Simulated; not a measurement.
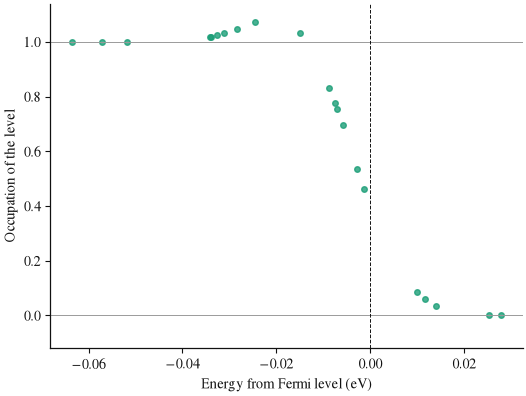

Occupations of the one-electron levels of the k mesh against their energy, from a run on FeBrO, space group Pmmn, 6 atoms in the cell, with the program.

Question: Which smearing scheme was used (Fermi-Dirac, Gaussian, Methfessel-Paxton or cold), and about what width?

Answer: cold (Marzari-Vanderbilt) smearing with a width of 0.015 eV. The occupations overshoot 1 below the Fermi level (up to 1.07) but never turn negative, and they are not symmetric about it.

Cost: the run behind this (6 atoms in its input) took 9.4 s of wall time on one thread of Intel Xeon 6975P-C (Granite Rapids). The host was shared, and the program was a development build.
